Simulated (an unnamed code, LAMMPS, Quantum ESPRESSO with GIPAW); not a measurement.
# Si4Al6Ca2Na4O21: which units give the 29Si lines?

The model is an aluminosilicate glass of 37 atoms, Si4Al6Ca2Na4O21, relaxed by DFT. Its 29Si parameters were calculated by GIPAW (PBE, shifts against TMS).

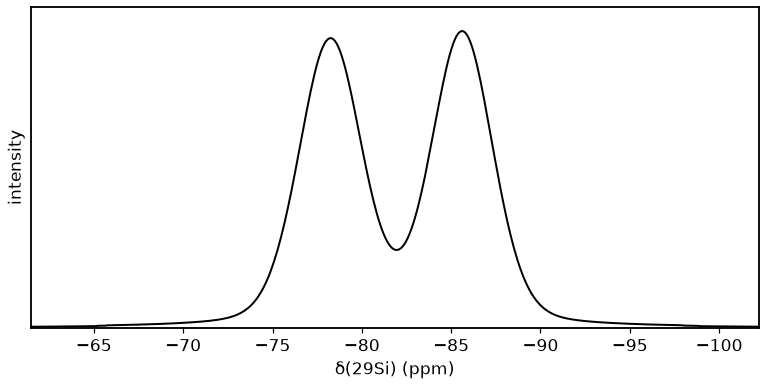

Simulated spectrum: 29Si MAS at 25 kHz, 9.4 T (79.6 MHz), lines broadened by 4 ppm; rigid lattice, with dipolar and J couplings left out. Well-separated maxima, weaker and overlapping ones left out (ppm: height): -78.3: 0.98, -85.6: 1.00.

| line | δ_iso (ppm) | span on the shift scale (ppm) |
| --- | --- | --- |
| 1 | -77.8 | 55.7 |
| 2 | -78.7 | 80.6 |
| 3 | -85.3 | 28.3 |
| 4 | -85.9 | 21.6 |

**Question.** What surrounds the Si atoms behind each line?

In the model: Q3: lines 1, 2; Q4: lines 3, 4. The classes stand apart in shift.

| atom | surroundings | further | mean bond (Å) | bridge angle (°) | δ_iso (ppm) |
| --- | --- | --- | --- | --- | --- |
| Si1 | Q3 | next 3 Al | 1.647 | 127 | -77.8 |
| Si3 | Q3 | next 3 Al | 1.655 | 134 | -78.7 |
| Si2 | Q4 | next 3 Al, 1 Si | 1.650 | 133 | -85.3 |
| Si4 | Q4 | next 3 Al, 1 Si | 1.636 | 134 | -85.9 |

The mean 29Si shift falls with the number of bridging anions, by 7 ppm per bridge from Q3 to Q4, the order on which Qn assignments rest, though with so few atoms angles weigh in as well. The shares of structural units belong to this one small cell, cooled at 20 K/ps, and are not those of a real glass. The response used a single k-point, (¼, ¼, ¼). In tests on three oxide cells of about 25 atoms that left errors of 1 to 3.5 ppm on Si and Al, under 1 ppm on B, Li and H and 5 to 12 ppm on O (r.m.s., against a shifted 2×2×2 mesh); other nuclei were not tested. Spans missed by up to 10 ppm on Si and Al and by tens of ppm on O, so none are given for anions. The reference line of 29Si has a scatter of 1.4 ppm.

Measured cost of this study's runs, whether or not they are used above (PBE, Na4Ca2Al6Si4O21, 37 atoms, k-mesh 1×1×1, cutoff 70 Ry), all on 4 MPI ranks of Arm Neoverse V1, shared host:

| program | run | wall time |
| --- | --- | --- |
| Quantum ESPRESSO's pw.x | SCF | 5.5 min |
| Quantum ESPRESSO's gipaw.x | NMR shieldings | 41 min |

Each time is that of one step. Some steps read the files of earlier runs, which need not all be listed here.

[Hosts, paths, dates, database ids (printed as entryN), source tags and the programs' standing remarks are cut or masked in the printed files.]

[Where a shifted k mesh is named, it is that of the shielding runs; field gradients and relaxations by the unnamed code can have run on the unshifted mesh.]

[This study's Quantum ESPRESSO runs used a patched development version (8.0dev).]
